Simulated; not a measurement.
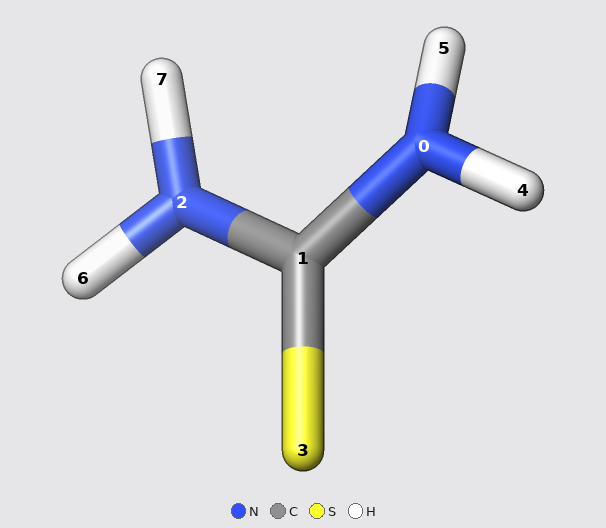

The structure as it stands in the input. Atoms are numbered from 0, in the order of the input.

Input file:

```yaml
crystal:
  periodic: [false, false, false]
  atoms:
    - {symbol: N, position_ang: [0.151892, 1.117232, -0.322204]}
    - {symbol: C, position_ang: [-0.199683, -0.190698, -0.356809]}
    - {symbol: N, position_ang: [0.135912, -0.901426, 0.746691]}
    - {symbol: S, position_ang: [-0.980529, -0.869312, -1.650071]}
    - {symbol: H, position_ang: [-0.208621, 1.683625, -1.069420]}
    - {symbol: H, position_ang: [0.322062, 1.573533, 0.558799]}
    - {symbol: H, position_ang: [0.004709, -1.895102, 0.679641]}
    - {symbol: H, position_ang: [0.866458, -0.574953, 1.357471]}
basis:
  gaussian: {orbitals: def2-SVP}
hamiltonian: {xc: {name: revPBE}}
md: {timestep: 0.5 fs, n_steps: 50, ensemble: nvt_nose_hoover, temperature: 500, initial_velocities: maxwell_boltzmann, seed: 864}
```

It was started with:

```sh
dft run in.yaml --threads 2 --pin off --events-out ev --progress --plain --max-ram 4352MiB
```

Result (its end):

```
mean field -14908.25932378 eV, -547.8684249677 hartree, gradient 2.6e-5 eV, S^2 0.000000; 1 other end points of the search recorded, 0 dependent functions left out
the calculation of the forces begins
reference -14908.25935946 eV, -547.8684262789 hartree; 20, 20 occupied and 60, 60 virtual orbitals, 939 factors
md step    50: t =    25.00 fs  T =   292.5 K  F+E_penalty+E_count = -14908.25932378 eV  E_kin = 0.226846 eV  conserved = -14908.03720496 eV  (49 SCF iters)
Total energy: -14908.25935946 eV, -547.8684262789 hartree
Atom 0 at     0.154613     1.118286    -0.317807 Å, force     0.086560    -0.797156     0.762340 eV/Å
Atom 1 at    -0.201796    -0.224362    -0.310552 Å, force    -0.189147     0.659738    -1.215349 eV/Å
Atom 2 at     0.230992    -0.905051     0.793264 Å, force     0.771166     1.172615     1.314549 eV/Å
Atom 3 at    -1.009300    -0.862180    -1.707340 Å, force     0.700536     0.134815     1.518829 eV/Å
Atom 4 at    -0.200957     1.598381    -1.133804 Å, force    -0.133618     0.531254    -0.125416 eV/Å
Atom 5 at     0.280580     1.604467     0.588786 Å, force    -0.093518     0.019326    -0.671077 eV/Å
Atom 6 at    -0.173725    -1.796959     0.988920 Å, force    -0.353733    -0.947560     0.033905 eV/Å
Atom 7 at     0.659952    -0.408756     1.644609 Å, force    -0.788246    -0.773032    -1.617781 eV/Å
Dipole moment:     0.314248     0.438009     0.973107 e Å
```

Self-consistency was reached.

Time and hardware: the run behind this (8 atoms in its input) took 58 s (wall time) on 2 threads of Arm Neoverse V1. The host was shared, and the program was a development build.
